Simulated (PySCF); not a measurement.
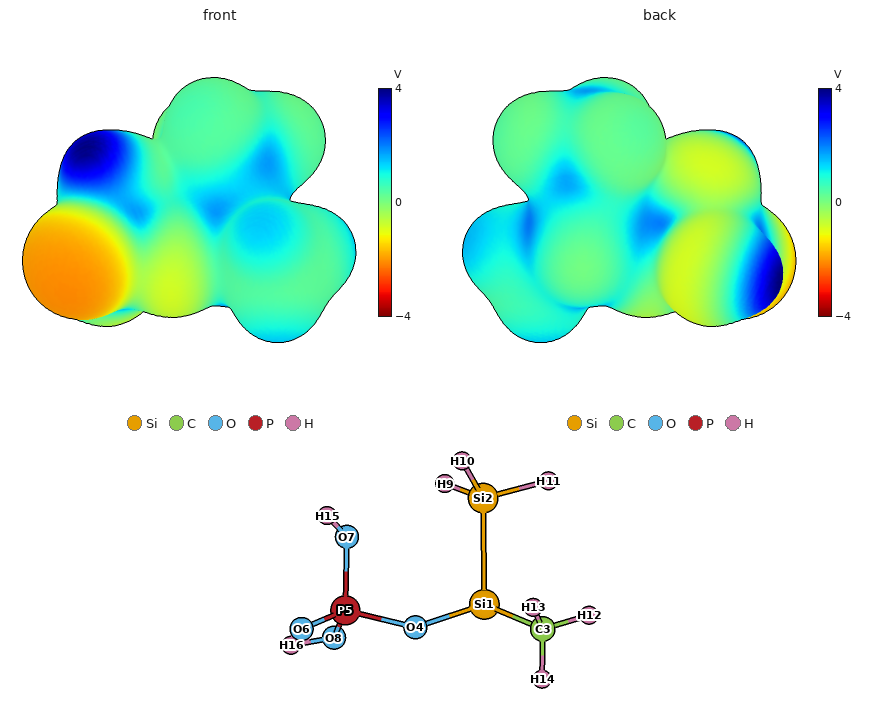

CH8O4PSi2 (SMILES C[Si]([SiH3])OP(=O)(O)O) (doublet). The electrostatic potential painted on the density surface at 0.004 e/bohr³, seen from the front and from behind; the colour scale runs from red (negative) to blue (positive). The bare structure is drawn below in the same view.

Geometry: PBE0-D3(BJ)/def2-SVP.

All numbers below come from UKS B3LYP, IGLO-III on C O P Si, pcH-1 on H, non-relativistic, mean-field spin-orbit, GIAO (PySCF 2.14.0, density-fitted response routines).

```xyz
16

Si   -0.7442    0.4757   -0.8352
Si   -1.0067    1.3798    1.3205
C    -0.1289    1.6990   -2.1147
O     0.4345   -0.7632   -0.8181
P     0.8659   -1.9169    0.1774
O     2.1876   -2.5285   -0.0365
O     0.6940   -1.2358    1.6405
O    -0.4071   -2.8913    0.0901
H    -1.7404    0.4390    2.2138
H     0.2914    1.7775    1.9533
H    -1.8350    2.6171    1.1454
H    -0.8209    2.5526   -2.1842
H     0.8698    2.0753   -1.8388
H    -0.0581    1.2260   -3.1058
H     1.5595   -1.1289    2.0559
H    -0.1727   -3.7888    0.3584
```

Describe the electrostatic potential map.

The most negative region (about −2.1 V) lies over O6, the most positive (about +3.9 V) over H15 and H16. O6 is a likely acceptor of a hydrogen bond.

The PySCF run behind this (16 atoms in its input) needed 3.3 min of wall time on one thread of Arm Neoverse V1, with a peak memory of 1.5 GiB. The host was shared with other jobs.
